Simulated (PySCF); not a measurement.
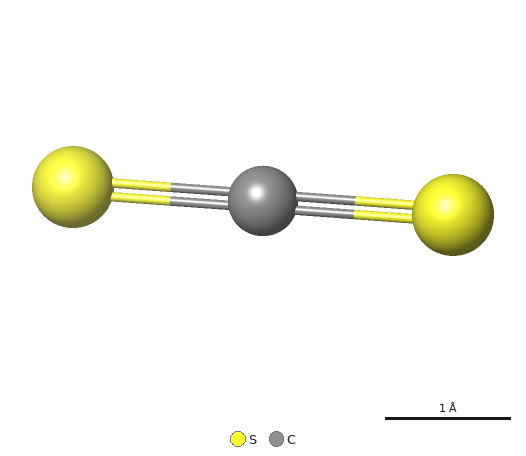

The picture shows a molecular structure as a ball-and-stick model. Double and triple bonds are drawn as two and three sticks.

The computed structure is the end point of a PBE0-D3(BJ)/def2-TZVP optimisation. No frequency run is at hand to confirm it as a minimum.

What does the picture show?

The molecule is CS2. SMILES: `S=C=S`. The point group is D∞h. All atoms lie on one line. Coordination: 1 C linear.

Timing: the PBE0-D3(BJ)/def2-TZVP geometry optimisation behind this (3 atoms in its input) took 11 s on one thread of Arm Neoverse N1, with a peak memory of 0.39 GiB. The host was shared, so the time is rough.
